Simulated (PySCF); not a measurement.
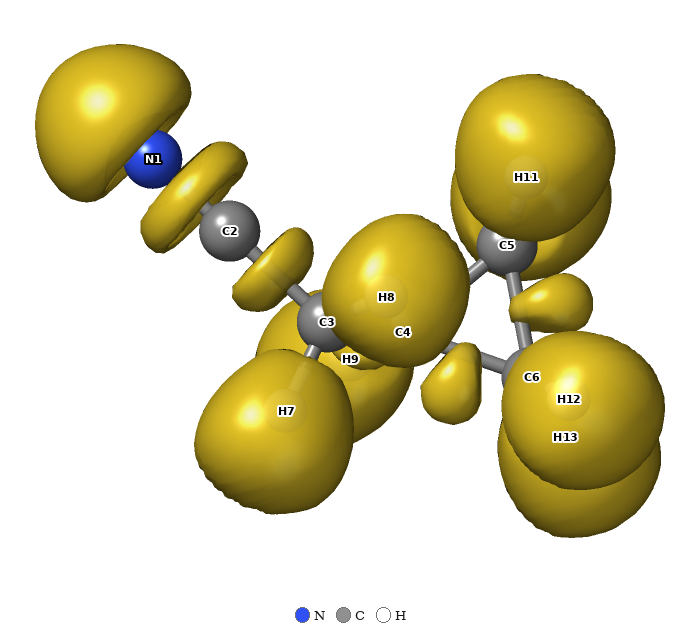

Figure 1: C5H7N (SMILES N#CCC1CC1). Isosurface of the ELF at 0.8 (yellow), seen at a tilt. Only the valence region is drawn (cores and ρ < 0.01 e/Å³ removed).

Geometry: PBE0-D3(BJ)/def2-SVP.

Method: CAM-B3LYP/def2-SVPD, SCF density, gas phase (PySCF).

```yaml
atoms:
  - { symbol: N, position_ang: [-2.5424, 1.9123, -1.3542] }
  - { symbol: C, position_ang: [-1.9649, 1.0172, -0.9027] }
  - { symbol: C, position_ang: [-1.2167, -0.1087, -0.3502] }
  - { symbol: C, position_ang: [0.2050, -0.1754, -0.8628] }
  - { symbol: C, position_ang: [1.2779, 0.6355, -0.2032] }
  - { symbol: C, position_ang: [1.2537, -0.8555, -0.0354] }
  - { symbol: H, position_ang: [-1.7631, -1.0359, -0.5918] }
  - { symbol: H, position_ang: [-1.2228, -0.0190, 0.7488] }
  - { symbol: H, position_ang: [0.2803, -0.2949, -1.9482] }
  - { symbol: H, position_ang: [2.0502, 1.0799, -0.8353] }
  - { symbol: H, position_ang: [0.9932, 1.2533, 0.6535] }
  - { symbol: H, position_ang: [0.9560, -1.2577, 0.9374] }
  - { symbol: H, position_ang: [2.0086, -1.4532, -0.5519] }
```

What do the ELF domains correspond to?

The ELF exceeds this value in five regions between bonded C–C atoms (shared pairs), one region between bonded C–N atoms (shared pairs), seven regions around hydrogen nuclei and one lobe on N, pointing away from the bonds (lone pairs). Profiles from the grid: C–N (1.16 Å): the ELF peaks at about 0.85 between the atoms (a multiple bond). C–C (1.46 Å): the ELF peaks at about 0.95 between the atoms, as expected for a shared electron pair.

Timing: the TDDFT CAM-B3LYP/def2-SVPD run behind this (13 atoms in its input) took 37 s (wall time) on one thread of Intel Xeon Platinum 8259CL, with a peak memory of 0.8 GiB. The host was shared, so the time is rough.
